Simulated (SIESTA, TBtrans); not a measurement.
# 9 atomic layers of InP(001), P-terminated, between Ag(100) leads (relaxed at zero bias, lead layers held): electron transport

A study of how the conductance of 9 atomic layers of InP(001), P-terminated, between Ag(100) leads (relaxed at zero bias, lead layers held) changes with the level of theory. The current runs along the third cell vector; the first and last atoms are layers of the leads.

Calculated with SIESTA 5.4.2 and TBtrans 5.4.2; PBE, numerical atomic orbitals (DZP), PseudoDojo norm-conserving files converted to PSML; other levels are named step by step, in the first sound run; inputs show where later runs differ.

### 1. Set-up

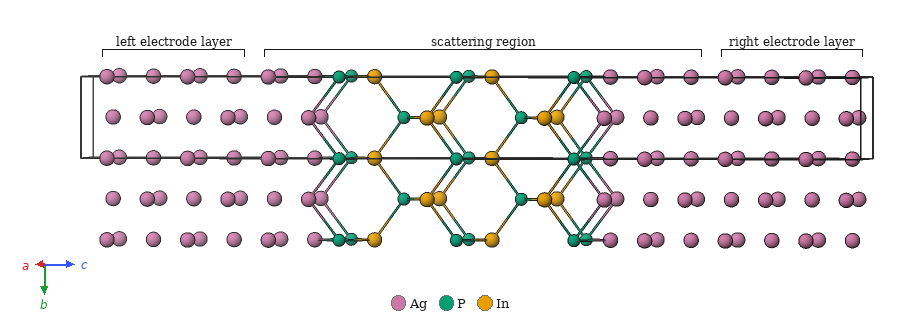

The cell as given, from the side, with the c axis across the page (silver pink, phosphorus teal, indium orange). 1×2×1 cells are drawn. Some periodic images of atoms are drawn too.

The cell holds 35 atoms: 26 Ag, 5 P and 4 In. Cell: a = 4.150 Å, b = 4.150 Å, c = 40.117 Å, α = 90.0°, β = 90.0°, γ = 90.0°. Regions: left electrode layer, 8 atoms (8 Ag); scattering region, 19 atoms (10 Ag, 5 P and 4 In); right electrode layer, 8 atoms (8 Ag). The structure's axis is c.

### 2. Relaxation with the leads held

Contact distances set the coupling to the leads, so they are relaxed before any transport step; the lead layers are held so that they stay copies of the electrode cell.

RELAX.fdf reads:

```
SystemLabel RELAX
NumberOfAtoms 35
NumberOfSpecies 3
%block ChemicalSpeciesLabel
  1 47 Ag
  2 15 P
  3 49 In
%endblock ChemicalSpeciesLabel
LatticeConstant 1.0 Ang
%block LatticeVectors
  4.150000 0.000000 0.000000
  0.000000 4.150000 0.000000
  0.000000 0.000000 40.117114
%endblock LatticeVectors
AtomicCoordinatesFormat Ang
%block AtomicCoordinatesAndAtomicSpecies
  0.000000 0.000000 1.037500 1
  2.075000 2.075000 1.037500 1
  2.075000 0.000000 3.112500 1
  0.000000 2.075000 3.112500 1
  0.000000 0.000000 5.187500 1
  2.075000 2.075000 5.187500 1
  2.075000 0.000000 7.262500 1
  0.000000 2.075000 7.262500 1
  0.000000 0.000000 9.337500 1
  2.075000 2.075000 9.337500 1
  2.075000 0.000000 11.412500 1
  0.000000 2.075000 11.412500 1
  0.000000 0.000000 12.979145 2
  2.075000 0.000000 14.489623 3
  2.075000 2.075000 16.000101 2
  0.000000 2.075000 17.510579 3
  0.000000 0.000000 19.021057 2
  2.075000 0.000000 20.531535 3
  2.075000 2.075000 22.042013 2
  0.000000 2.075000 23.552491 3
  0.000000 0.000000 25.062969 2
  2.075000 0.000000 26.629614 1
  0.000000 2.075000 26.629614 1
  0.000000 0.000000 28.704614 1
  2.075000 2.075000 28.704614 1
  2.075000 0.000000 30.779614 1
  0.000000 2.075000 30.779614 1
  0.000000 0.000000 32.854614 1
  2.075000 2.075000 32.854614 1
  2.075000 0.000000 34.929614 1
  0.000000 2.075000 34.929614 1
  0.000000 0.000000 37.004614 1
  2.075000 2.075000 37.004614 1
  2.075000 0.000000 39.079614 1
  0.000000 2.075000 39.079614 1
%endblock AtomicCoordinatesAndAtomicSpecies
XC.Functional GGA
XC.Authors PBE
PAO.BasisSize DZP
PAO.EnergyShift 0.01 Ry
PAO.SplitNorm 0.15
Mesh.Cutoff 200 Ry
ElectronicTemperature 1200 K
Spin non-polarized
MaxSCFIterations 100
SCF.MustConverge false
SCF.DM.Tolerance 0.001
SCF.H.Tolerance 0.01 eV
SCF.Mixer.Method Pulay
SCF.Mixer.Weight 0.1
SCF.Mixer.History 8
WriteMullikenPop 1
%block kgrid.MonkhorstPack
  3 0 0 0.0
  0 3 0 0.0
  0 0 1 0.0
%endblock kgrid.MonkhorstPack
MD.TypeOfRun Broyden
MD.Steps 14
MD.MaxForceTol 0.1 eV/Ang
MD.MaxDispl 0.15 Ang
Geometry.Must.Converge false
WriteForces true
WriteMDXmol true
%block Geometry.Constraints
  atom [1 -- 8]
  atom [28 -- 35]
%endblock Geometry.Constraints
```

Started as:

```
$ OMP_NUM_THREADS=1 mpirun -n 4 siesta RELAX.fdf > relax.out
```

Log:

```text
[set-up: chosen lines alone; mixer, timer, moment and ruler lines and repeats of a warning are left out throughout]
                           *  WELCOME TO SIESTA  *
reinit: Reading from file RELAX.fdf
reinit: System Label: RELAX
Semicore shell(s) with  8 electrons included in the valence for Ag
Semicore shell(s) with 10 electrons included in the valence for In
%block PAO.Basis                 # Define Basis set
# WARNING: This information might be incomplete!
Ag                    5                    # Species label, number of l-shells
 n=4   0   1                         # n, l, Nzeta
   2.481
   1.000
 n=5   0   2                         # n, l, Nzeta
   6.899      5.057
   1.000      1.000
 n=4   1   1                         # n, l, Nzeta
   2.799
   1.000
 n=5   1   1                         # n, l, Nzeta
   6.899
   1.000
 n=4   2   2                         # n, l, Nzeta
   4.369      2.859
   1.000      1.000
P                     2                    # Species label, number of l-shells
 n=3   0   2                         # n, l, Nzeta
   4.859      3.414
   1.000      1.000
 n=3   1   2 P   1                   # n, l, Nzeta, Polarization, NzetaPol
   6.081      4.321
   1.000      1.000
In                    4                    # Species label, number of l-shells
 n=5   0   2                         # n, l, Nzeta
   6.130      4.466
   1.000      1.000
 n=5   1   2                         # n, l, Nzeta
   8.345      6.217
   1.000      1.000
 n=4   2   1                         # n, l, Nzeta
   3.597
   1.000
 n=5   2   1                         # n, l, Nzeta
   8.345
   1.000
%endblock PAO.Basis
siesta: System type = bulk
initatomlists: Number of atoms, orbitals, and projectors:     35   631   630
redata: Spin configuration                          = none
redata: Mesh Cutoff                                 =   200.0000 Ry
redata: Max. number of SCF Iter                     =      100
Total number of electrons:   571.000000
siesta: k-grid: Number of k-points = 5
  [ 1 -- 8 ]
  [ 28 -- 35 ]
                        Begin Broyden opt. move =      0
Attempting to read DM from file... Failed...
InitMesh: MESH = 36 x 36 x 360 = 466560
InitMesh: Mesh cutoff (required, used) =   200.000   207.975 Ry
[...]
iscf     Eharris(eV)        E_KS(eV)     FreeEng(eV)     dDmax    Ef(eV) dHmax(eV)
   scf:    1  -112794.686699  -116154.320585  -116154.886491  1.366977 -1.091032274.039782
   scf:    2   603838.285990   111879.597426   111879.055089 44.763281  0.972836**********
   scf:    3  -114382.085450  -116992.406190  -116993.119382 45.180984 -1.691875121.343533
   scf:    4  -117725.289639  -117723.964706  -117724.411349  0.378872 -1.857539 40.217279
   scf:    5  -117796.647596  -117772.355560  -117772.948425  0.143476 -1.954748 29.370105
   scf:    6  -117718.812842  -117780.389048  -117780.856272  0.353759 -2.262033 36.924351
   scf:    7  -117790.651765  -117791.572733  -117792.037333  0.039329 -2.280164 27.051026
   scf:    8  -117781.954180  -117808.182643  -117808.701040  0.173400 -2.411336 17.701795
   scf:    9  -117788.037576  -117799.797810  -117800.327641  0.073765 -2.494775 27.162412
   scf:   10  -117818.883471  -117812.044433  -117812.573548  0.036411 -2.482574 11.303206
   scf:   11  -117815.124051  -117813.904577  -117814.429885  0.012036 -2.512250  5.629953
   scf:   12  -117814.761277  -117814.491190  -117815.020584  0.015290 -2.575280  2.279456
[... 52 or more further cycles, with the geometry moves between them ...]
   scf:   14  -117814.782103  -117814.782129  -117815.300752  0.000067 -2.609034  0.009924
SCF Convergence by DM+H criterion
max |DM_out - DM_in|         :     0.0000674848
max |H_out - H_in|      (eV) :     0.0099236027
SCF cycle converged after 14 iterations
[...]
siesta: E_KS(eV) =          -117814.7821
[...]
Max    0.133669    constrained
[...]
Begin Broyden opt. move =      4
[...]
InitMesh: MESH = 36 x 36 x 360 = 466560
InitMesh: Mesh cutoff (required, used) =   200.000   207.975 Ry
[...]
iscf     Eharris(eV)        E_KS(eV)     FreeEng(eV)     dDmax    Ef(eV) dHmax(eV)
   scf:    1  -117814.488517  -117814.690361  -117815.204173  0.018823 -2.620104  2.217476
   scf:    2  -115106.748411  -116915.414650  -116915.804968  0.668690 -2.482209199.947828
   scf:    3  -117819.635551  -117814.702217  -117815.222201  0.666961 -2.608928  2.137372
   scf:    4  -117814.447568  -117814.706779  -117815.223672  0.009424 -2.612462  1.862849
   scf:    5  -117814.809879  -117814.780876  -117815.298157  0.001958 -2.612358  0.694256
   scf:    6  -117814.793540  -117814.789557  -117815.306241  0.001473 -2.611546  0.364498
   scf:    7  -117814.780880  -117814.789367  -117815.306231  0.000849 -2.609375  0.391518
   scf:    8  -117814.792109  -117814.790914  -117815.307901  0.000171 -2.609670  0.259709
   scf:    9  -117814.792247  -117814.791770  -117815.308908  0.000282 -2.609911  0.123252
   scf:   10  -117814.791975  -117814.791938  -117815.309156  0.000210 -2.610138  0.036428
   scf:   11  -117814.791874  -117814.791917  -117815.309182  0.000114 -2.610247  0.005066
SCF Convergence by DM+H criterion
max |DM_out - DM_in|         :     0.0001140078
max |H_out - H_in|      (eV) :     0.0050657694
SCF cycle converged after 11 iterations
[...]
siesta: E_KS(eV) =          -117814.7919
[...]
Max    0.066642    constrained
[...]
outcoor: Relaxed atomic coordinates (Ang):
[...]
siesta: Final energy (eV):
siesta:  Band Struct. =  -16950.012735
siesta:       Kinetic =   42359.523288
siesta:       Hartree =  242314.594565
siesta:         Edftu =       0.000000
siesta:       Eso     =       0.000000
siesta:    Ext. field =       0.000000
siesta:         Exch. =  -17780.431874
siesta:         Corr. =   -1057.320857
siesta:     Bulk bias =       0.000000
siesta:   Exch.-corr. =  -18837.752731
siesta:  Ion-electron = -528668.814440
siesta:       Ion-ion =  145017.657400
siesta:       Ekinion =       0.000000
siesta: D3 dispersion =       0.000000
siesta:         Total = -117814.791917
siesta:         Fermi =      -2.610247
[...]
WARNING: BASIS_ENTHALPY and BASIS_HARRIS_ENTHALPY files are deprecated. They will be removed in future releases.
[...]
Job completed
Job completed
```

Run time: 4 min. Hardware: 4 MPI ranks of Arm Neoverse V1, shared host; peak memory 1.1 GiB.

Step by step:

```csv
step,energy less that of the first step (eV)
1,0.0000
2,-0.0301
3,-0.1036
4,-0.1643
```

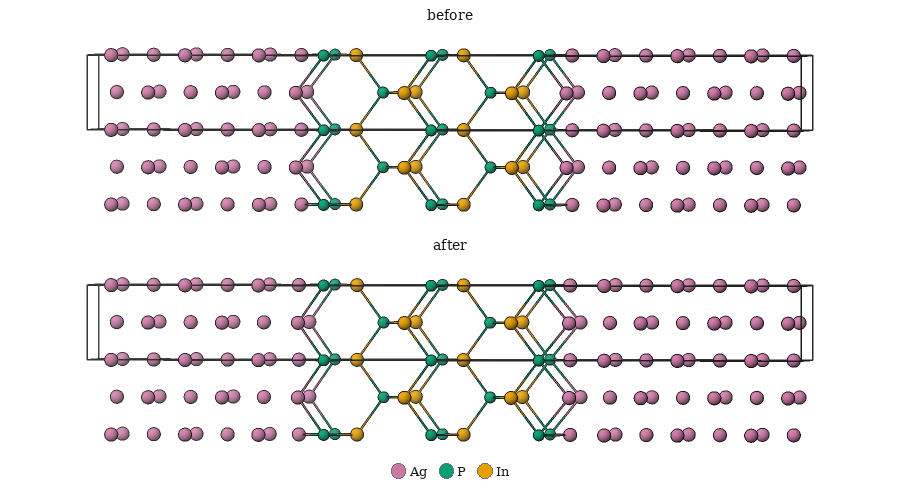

Before and after, at one scale.

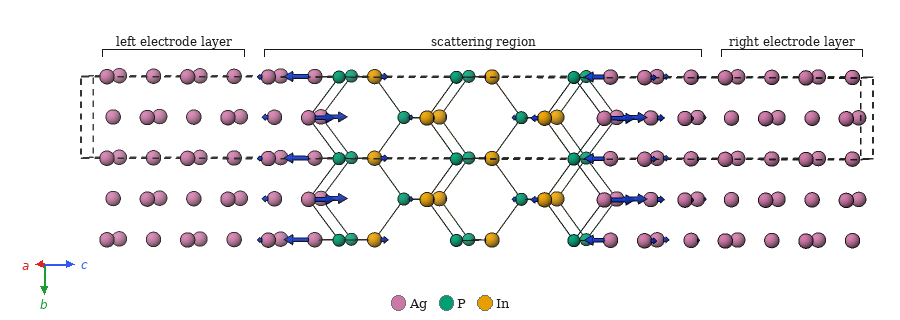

Displacements in the relaxation, exaggerated; the longest in the cell stands for 0.14 Å. 1×2×1 cells are drawn. Some periodic images of atoms are drawn too.

The atoms that moved most (Å):

```csv
atom,dx,dy,dz,length
Ag11,0.000,0.000,-0.144,0.144
Ag23,0.000,0.000,0.142,0.142
Ag12,0.000,0.000,0.119,0.119
Ag22,0.000,0.000,-0.118,0.118
In20,0.000,0.000,-0.046,0.046
In14,0.000,0.000,0.046,0.046
Ag25,0.000,0.000,0.045,0.045
Ag10,0.000,0.000,-0.039,0.039
```

Final coordinates:

```xyz
35
Lattice="4.1500 0.0000 0.0000 0.0000 4.1500 0.0000 0.0000 0.0000 40.1171" Properties=species:S:1:pos:R:3 pbc="T T T"
Ag    0.0000    0.0000    1.0375
Ag    2.0750    2.0750    1.0375
Ag    2.0750    0.0000    3.1125
Ag    0.0000    2.0750    3.1125
Ag    0.0000    0.0000    5.1875
Ag    2.0750    2.0750    5.1875
Ag    2.0750    0.0000    7.2625
Ag    0.0000    2.0750    7.2625
Ag    0.0000    0.0000    9.3078
Ag    2.0750    2.0750    9.2988
Ag    2.0750    0.0000   11.2686
Ag    0.0000    2.0750   11.5314
P     0.0000    0.0000   12.9768
In    2.0750    0.0000   14.5357
P     2.0750    2.0750   16.0262
In    0.0000    2.0750   17.5197
P     0.0000    0.0000   19.0206
In    2.0750    0.0000   20.5220
P     2.0750    2.0750   22.0156
In    0.0000    2.0750   23.5062
P     0.0000    0.0000   25.0662
Ag    2.0750    0.0000   26.5118
Ag    0.0000    2.0750   26.7714
Ag    0.0000    0.0000   28.7409
Ag    2.0750    2.0750   28.7501
Ag    2.0750    0.0000   30.7944
Ag    0.0000    2.0750   30.7969
Ag    0.0000    0.0000   32.8546
Ag    2.0750    2.0750   32.8546
Ag    2.0750    0.0000   34.9296
Ag    0.0000    2.0750   34.9296
Ag    0.0000    0.0000   37.0046
Ag    2.0750    2.0750   37.0046
Ag    2.0750    0.0000   39.0796
Ag    0.0000    2.0750   39.0796
```

This step gave:

* free energy: -117815.3092 eV
* Fermi energy: -2.610 eV
* orbitals: 631
* largest force component on a free atom: 0.06664 eV/Å
* geometry steps: 5

The path lists 4 of the run's 5 geometries; the energy of the last one is missing from the table. From the first geometry to the last the energy changes by -0.174 eV.

### 3. The electrode

This step: PBE, numerical atomic orbitals (DZP), PseudoDojo norm-conserving files converted to PSML; periodic bulk run (SIESTA 5.4.2).

System of this step: principal layer of the lead. The cell holds 8 atoms: 8 Ag. Cell: a = 4.150 Å, b = 4.150 Å, c = 8.300 Å, α = 90.0°, β = 90.0°, γ = 90.0°. The structure's axis is c.

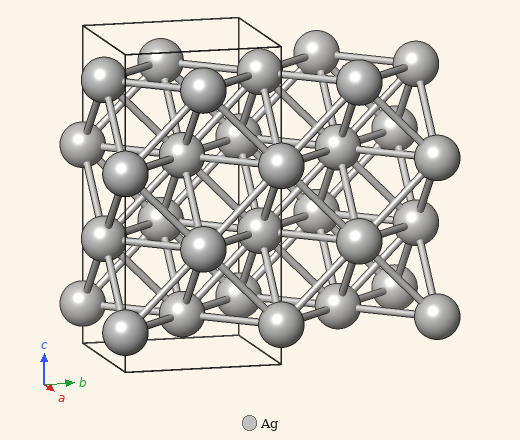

The cell of this step (silver light grey). 1×2×1 cells are drawn. Some periodic images of atoms are drawn too.

The half-infinite leads enter through self-energies, which come from the Hamiltonian of one bulk principal layer. This run also gives the lead's Fermi level, to which the junction is matched.

ELEC.fdf reads:

```
SystemLabel ELEC
NumberOfAtoms 8
NumberOfSpecies 3
%block ChemicalSpeciesLabel
  1 47 Ag
  2 15 P
  3 49 In
%endblock ChemicalSpeciesLabel
LatticeConstant 1.0 Ang
%block LatticeVectors
  4.150000 0.000000 0.000000
  0.000000 4.150000 0.000000
  0.000000 0.000000 8.300000
%endblock LatticeVectors
AtomicCoordinatesFormat Ang
%block AtomicCoordinatesAndAtomicSpecies
  0.000000 0.000000 1.037500 1
  2.075000 2.075000 1.037500 1
  2.075000 0.000000 3.112500 1
  0.000000 2.075000 3.112500 1
  0.000000 0.000000 5.187500 1
  2.075000 2.075000 5.187500 1
  2.075000 0.000000 7.262500 1
  0.000000 2.075000 7.262500 1
%endblock AtomicCoordinatesAndAtomicSpecies
XC.Functional GGA
XC.Authors PBE
PAO.BasisSize DZP
PAO.EnergyShift 0.01 Ry
PAO.SplitNorm 0.15
Mesh.Cutoff 300 Ry
ElectronicTemperature 300 K
Spin non-polarized
MaxSCFIterations 200
SCF.MustConverge true
SCF.DM.Tolerance 0.0001
SCF.H.Tolerance 0.001 eV
SCF.Mixer.Method Pulay
SCF.Mixer.Weight 0.05
SCF.Mixer.History 10
WriteMullikenPop 1
%block kgrid.MonkhorstPack
  6 0 0 0.0
  0 6 0 0.0
  0 0 12 0.0
%endblock kgrid.MonkhorstPack
Diag.ParallelOverK true
TS.HS.Save true
TS.DE.Save true
```

Started as:

```
$ OMP_NUM_THREADS=1 mpirun -n 4 siesta ELEC.fdf > periodic.lead.out
```

Log:

```text
[set-up: chosen lines alone; mixer, timer, moment and ruler lines and repeats of a warning are left out throughout]
                           *  WELCOME TO SIESTA  *
reinit: Reading from file ELEC.fdf
reinit: System Label: ELEC
Semicore shell(s) with  8 electrons included in the valence for Ag
Semicore shell(s) with 10 electrons included in the valence for In
%block PAO.Basis                 # Define Basis set
# WARNING: This information might be incomplete!
Ag                    5                    # Species label, number of l-shells
 n=4   0   1                         # n, l, Nzeta
   2.481
   1.000
 n=5   0   2                         # n, l, Nzeta
   6.899      5.057
   1.000      1.000
 n=4   1   1                         # n, l, Nzeta
   2.799
   1.000
 n=5   1   1                         # n, l, Nzeta
   6.899
   1.000
 n=4   2   2                         # n, l, Nzeta
   4.369      2.859
   1.000      1.000
P                     2                    # Species label, number of l-shells
 n=3   0   2                         # n, l, Nzeta
   4.859      3.414
   1.000      1.000
 n=3   1   2 P   1                   # n, l, Nzeta, Polarization, NzetaPol
   6.081      4.321
   1.000      1.000
In                    4                    # Species label, number of l-shells
 n=5   0   2                         # n, l, Nzeta
   6.130      4.466
   1.000      1.000
 n=5   1   2                         # n, l, Nzeta
   8.345      6.217
   1.000      1.000
 n=4   2   1                         # n, l, Nzeta
   3.597
   1.000
 n=5   2   1                         # n, l, Nzeta
   8.345
   1.000
%endblock PAO.Basis
siesta: System type = bulk
initatomlists: Number of atoms, orbitals, and projectors:      8   152   144
redata: Spin configuration                          = none
redata: Mesh Cutoff                                 =   300.0000 Ry
redata: Max. number of SCF Iter                     =      200
Total number of electrons:   152.000000
siesta: k-grid: Number of k-points = 240
Attempting to read DM from file... Failed...
InitMesh: MESH = 48 x 48 x 90 = 207360
InitMesh: Mesh cutoff (required, used) =   300.000   324.961 Ry
[...]
iscf     Eharris(eV)        E_KS(eV)     FreeEng(eV)     dDmax    Ef(eV) dHmax(eV)
   scf:    1   -33626.765966   -33702.367965   -33702.377704  1.337438 -0.231572 13.179161
   scf:    2   -33720.193649   -33711.501987   -33711.512047  0.179377 -0.526206 11.363731
   scf:    3   -33748.043763   -33737.054961   -33737.061455  0.850529 -1.933627  0.555335
   scf:    4   -33736.408120   -33736.864621   -33736.870431  0.087527 -2.103785  1.002022
   scf:    5   -33737.217442   -33737.090571   -33737.097038  0.108393 -2.141066  0.178286
   scf:    6   -33737.091818   -33737.094392   -33737.100808  0.011917 -2.100508  0.074583
   scf:    7   -33737.095800   -33737.095522   -33737.101974  0.007305 -2.106330  0.007786
mix: Pulay -- inversion failed, > SVD [rank/size] 3 / 6
   scf:    8   -33737.095524   -33737.095523   -33737.101975  0.000057 -2.106058  0.007202
   scf:    9   -33737.095532   -33737.095528   -33737.101979  0.000145 -2.106015  0.005878
   scf:   10   -33737.095534   -33737.095531   -33737.101982  0.000119 -2.105980  0.004802
   scf:   11   -33737.095535   -33737.095533   -33737.101983  0.000097 -2.105953  0.003923
   scf:   12   -33737.095536   -33737.095535   -33737.101985  0.000100 -2.105977  0.003268
   scf:   13   -33737.095541   -33737.095539   -33737.101987  0.000335 -2.105829  0.000022
   scf:   14   -33737.095539   -33737.095539   -33737.101987  0.000000 -2.105829  0.000021
SCF Convergence by DM+H criterion
max |DM_out - DM_in|         :     0.0000002941
max |H_out - H_in|      (eV) :     0.0000211428
SCF cycle converged after 14 iterations
[...]
siesta: E_KS(eV) =           -33737.0955
[...]
Max    0.000479    constrained
[...]
siesta: Final energy (eV):
siesta:  Band Struct. =   -4818.943454
siesta:       Kinetic =   11528.622797
siesta:       Hartree =    7948.866836
siesta:         Edftu =       0.000000
siesta:       Eso     =       0.000000
siesta:    Ext. field =       0.000000
siesta:         Exch. =   -4763.548441
siesta:         Corr. =    -275.729129
siesta:     Bulk bias =       0.000000
siesta:   Exch.-corr. =   -5039.277570
siesta:  Ion-electron =  -28027.602796
siesta:       Ion-ion =  -20147.704805
siesta:       Ekinion =       0.000000
siesta: D3 dispersion =       0.000000
siesta:         Total =  -33737.095539
siesta:         Fermi =      -2.105829
[...]
WARNING: BASIS_ENTHALPY and BASIS_HARRIS_ENTHALPY files are deprecated. They will be removed in future releases.
[...]
Mulliken Atomic Populations:
Atom #   charge [q] valence [e]  Species
     1    -0.000000   19.000000  Ag
     2     0.000000   19.000000  Ag
     3    -0.000000   19.000000  Ag
     4     0.000000   19.000000  Ag
     5    -0.000000   19.000000  Ag
     6     0.000000   19.000000  Ag
     7    -0.000000   19.000000  Ag
     8     0.000000   19.000000  Ag
--------------------
 Total    -0.000000
[...]
Job completed
Job completed
```

Wall time 26 s (4 MPI ranks); peak memory 0.82 GiB.

This step gave:

```
free energy                                    : -33737.1020 eV
Fermi energy                                   : -2.106 eV
orbitals                                       : 152
largest coupling past the next principal layer : 0 eV
```

SIESTA lists orbital radii in bohr. The longest on the lead's atoms, 6.90 bohr, is 3.65 Å, so two such orbitals overlap up to 7.30 Å; the nearest atoms of layers two apart are 10.58 Å apart. The projectors of the pseudopotentials let the Hamiltonian reach a little farther than the overlap.

A principal layer may touch only the next one. The stored Hamiltonian has no element past the next layer.

[end of part 1 of 3]

[Logs are printed without paths, hosts, clocks, repeated set-up lines and the standing remarks that a program may print on its own settings, such as how far it seeks lower states.]

[Hosts, paths, dates, database ids (printed as entryN), source tags and the programs' standing remarks are cut or masked in the printed files.]

[The hand estimate by Mott's formula is printed only where it lies within 25 % of the full integral.]
